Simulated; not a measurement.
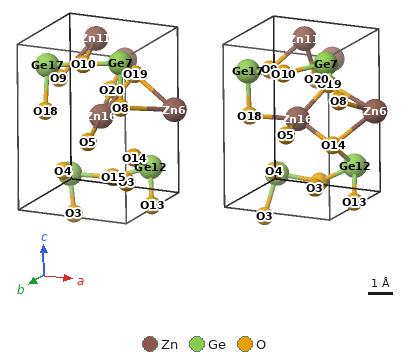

Two geometries of a crystal of ZnGeO3 (built on the cubic perovskite type), drawn at one scale. One is the start of a relaxation, the other its converged end. A ball-and-stick model of the cell of the calculation, seen from a free direction.

Level of theory: DFT, PBEsol, plane waves, PAW. Set-up: plane-wave cutoff 420 eV; k-point mesh 4 × 4 × 2; occupations fermi dirac; smearing width 0.05 eV; no spin polarisation; cell and atoms relaxed; force threshold 0.01 eV/Å; at most 120 steps.

Q: Which of the two is the end point?

A: The right one is the relaxed one. Case: shaken. The largest move relative to the cell is that of an O atom, 0.91 Å roughly along [1 −2 0]. Largest moves by element: O 0.91 Å, Zn 0.45 Å, Ge 0.37 Å. The drawn cell changes as follows: a 5.207 → 5.077 Å (−2.5 %), b 5.243 → 5.010 Å (−4.4 %), c 7.439 → 7.336 Å (−1.4 %), α 91.4° → 90.0°, β 90.5° → 90.0°, γ 89.7° → 90.0°; the volume changes by −8.1 %. Some distances before and after: O–Zn 2.342 → 3.304 Å, O–Zn 2.364 → 3.319 Å, O–Zn 2.838 → 2.013 Å, O–Zn 2.429 → 3.105 Å. New bonds form: O–Zn (2.56 → 2.01 Å), O–Zn (2.73 → 2.12 Å), O–Zn (2.76 → 2.12 Å), O–Zn (2.82 → 2.01 Å). Bond angles that change, for instance: Ge–O–Ge 178.7° → 140.5°, Ge–O–Ge 173.3° → 140.4°, Ge–O–Ge 170.2° → 140.4°. The space group (tolerance 0.01 Å) goes from P1 (No. 1) to Pna2_1 (No. 33). Over 11 accepted moves (13 points after the start) the energy falls by 14.666 eV per cell of the calculation. Largest force component: 7.2 eV/Å at the start, 0.0029 eV/Å at the end. The pressure goes from 8.70 to −0.01 GPa. The SCF was repeated twice at an unchanged geometry on a basis and grid sized afresh for the cell, which shifted the energy by 59.3 meV per cell of the calculation at most.

Run time: the PBEsol relaxation behind this (20 atoms in its input) took 59 s of wall time on one NVIDIA H100 GPU, with 2 threads of AMD EPYC 7R13 (Zen 3). The host was shared, and the program was a development build.
